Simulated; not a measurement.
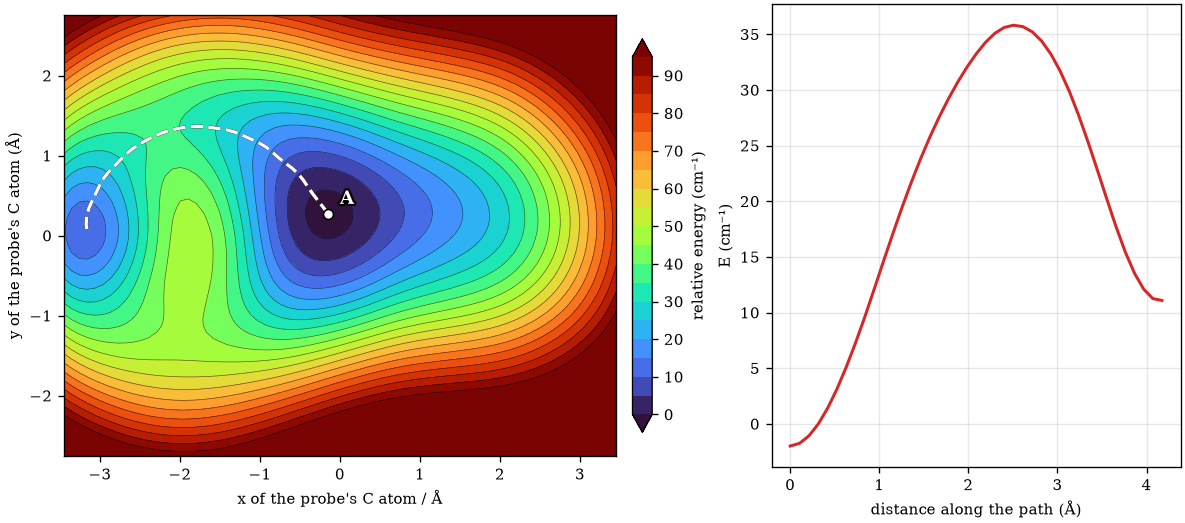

CH₄GaN (SMILES C=[N][GaH2]) with the probe CO. The probe is moved over a plane parallel to the molecule's main plane, 4.52 Å above it. The first coordinate is: x of the probe's C atom; the second: y of the probe's C atom. Nothing is relaxed (molecule and probe rigid, the probe upright with C nearest the plane). The grid has 11 × 9 points. Points are written as (first, second). Energies: cm⁻¹, counted from the lowest grid point. All numbers below come from RKS PBE-D4/def2-SVPD.

The picture shows filled contours, a line along the lowest path, one colour for all values above the top of the scale, the energy along the path at the right, the start A. Between grid points the surface is interpolated.

Describe the path and its barrier.

Answer. The easiest path leads from the well at about (−0.15 Å, 0.27 Å) to the well at about (−3.16 Å, 0.04 Å), about 13 cm⁻¹ higher. Its highest point lies about 38 cm⁻¹ above the bottom of the first well on the interpolated surface, at about (−2.22 Å, 1.28 Å). Seen from the upper well the barrier is about 25 cm⁻¹. This is the barrier on the constrained surface; relaxing the other coordinates would change it.

Time and hardware: the run behind this (9 atoms in its input) took 12 min (wall time) on one thread of Arm Neoverse V1. The command was `dft run input.yaml --threads 1 --pin off --max-ram 2560MiB --backend cpu --events-out ev --progress --plain --runs-dir out`. The host was shared, and the program was a development build.
